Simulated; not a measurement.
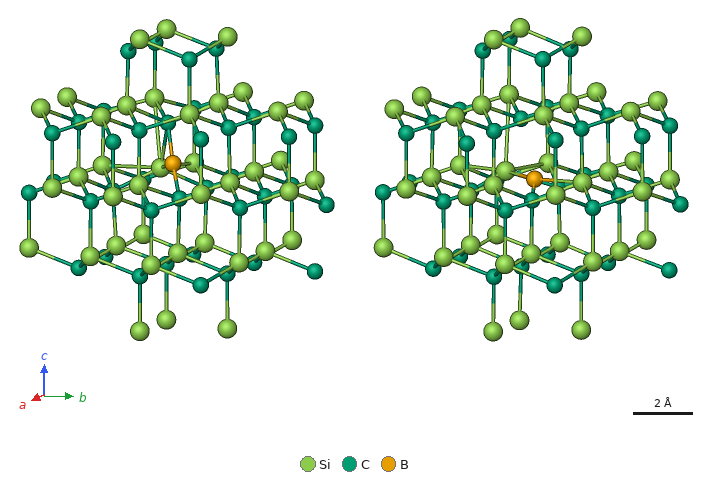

Two geometries of a defect cell of composition Si$_{128}$C$_{128}$B (cell charge +1), drawn at one scale. One is the start of a relaxation, the other its converged end. Style: ball-and-stick. Shown: the atoms within 5.8 Å of the atom that moves most (axes of the cell of the calculation (origin shifted)), slightly off an axis.

All numbers below come from an electronic-structure code, DFT, PBEsol, PAW, plane waves. (plane-wave cutoff 420 eV; k-point mesh 1 × 1 × 1; mesh shifted by (0.25, 0.25, 0.25); no spin polarisation; atoms relaxed in a fixed cell; force threshold 0.03 eV/Å; at most 80 steps)

Question: Which of the two is the end point?

Answer: The left one is the relaxed one. The largest move is that of the B atom, 0.60 Å along [1 −3 3]. By element the largest moves are B 0.60 Å, Si 0.37 Å, C 0.22 Å. The lattice vectors keep their values. Near-neighbour distances that change, for instance: B–C 2.218 → 1.516 Å, B–Si 3.169 → 2.610 Å, B–Si 2.594 → 3.093 Å, Si–Si 2.028 → 2.513 Å. New bonds form, among them: B–C (2.22 → 1.52 Å). Bond angles that change, for instance: C–Si–B 70.5° → 99.2°, Si–Si–B 115.9° → 139.0°, Si–Si–C 139.6° → 119.4°. Over 9 accepted moves (10 points after the start) the energy falls by 16.213 eV per cell of the calculation. Largest force component: 34 eV/Å at the start, 0.0096 eV/Å at the end. The line search rejected the trial step at point 6 of the run.

Limits of the set-up: the cell is charged, on a uniform background, and energies carry no finite-size correction.

Timing: the PBEsol relaxation behind this (257 atoms in its input) took 25 s (wall time) on one NVIDIA GB200 GPU, with 8 threads of Arm Neoverse V2. Command: `dft run in.yaml --threads 8 --pin off --max-ram 118750MiB --runs-dir r --events-out ev --progress --plain --backend cuda --devices 0, --max-vram 170GiB`. The host was shared, and the program was a development build.
